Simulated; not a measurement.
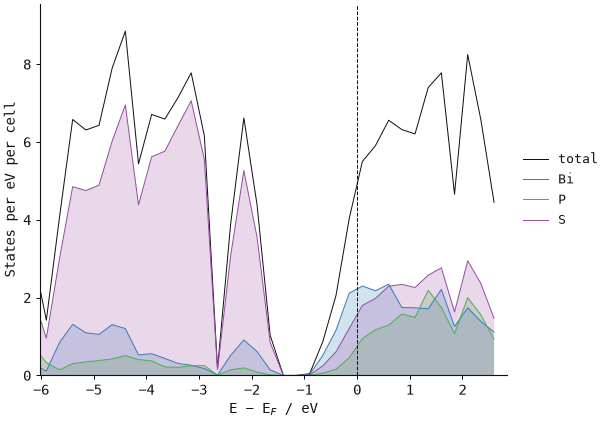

Simulated data, not a measurement (program: the program).

Density of states. Energies are counted from the Fermi level. The partial curves are projected on Löwdin-orthogonalised atomic shells.

Input of the run:

```
crystal:
  lattice:
    - [6.307485, 0.0, 0.0]
    - [-3.07728, 5.517436, 0.0]
    - [-1.944203, -1.974812, 6.633655]
  atoms:
    - { symbol: S, position: [0.0761, 0.3345, 0.1901] }
    - { symbol: S, position: [0.9239, 0.6655, 0.8099] }
    - { symbol: S, position: [0.2883, 0.2543, 0.7368] }
    - { symbol: S, position: [0.7117, 0.7457, 0.2632] }
    - { symbol: S, position: [0.5024, 0.1401, 0.2804] }
    - { symbol: S, position: [0.4976, 0.8599, 0.7196] }
    - { symbol: P, position: [0.4546, 0.4375, 0.3312] }
    - { symbol: P, position: [0.5454, 0.5625, 0.6688] }
    - { symbol: Bi, position: [0.8822, 0.2511, 0.661] }
    - { symbol: Bi, position: [0.1178, 0.7489, 0.339] }
kpoints:
  mp_grid: { grid: [4, 4, 3], shift: [0.0, 0.5, 0.5] }
magnetization:
  spin_polarized: false
scf:
  occupations: { method: fermi_dirac }
  lower_state_search: "off"
  max_iter: 200
hamiltonian:
  pseudopotentials: { kind: paw }
  xc: pbe
basis:
  ecutwfc: 420
  fft_grid_basis: typed
output:
  forces: true
  stress: true
  eigenvalues: true
  populations: true
  elf: true
  write_potential: true
  volumetric_format: npy
  dos:
    e_range: [-12, 8]
    de: 0.05
    projected: { site_lists: { Bi: [Bi], P: [P], S: [S] } }
checkpoint:
  read: saved_state
```

Q: What is the density of states at the Fermi level?

A: It is a metal. The density of states at the Fermi level is about 4.8 per eV and cell (mean within 0.25 eV), or 0.48 per atom.

Q: Which states dominate at the Fermi level?

A: By projected weight, the states within 0.3 eV of the Fermi level are Bi (50 %), S (35 %) and P (15 %).

The structure was built from a prototype or by substitution, so it need not be a known phase. The atoms aren't at rest in this cell (largest force 2.6 eV/Å), so the relaxed material can differ. The cell is at 10 GPa in this functional. Spin-orbit coupling is left out, which matters for Bi.

Run time: the run behind this (10 atoms in its input) took 24 s of wall time on one thread (processor not recorded). The program was a development build.
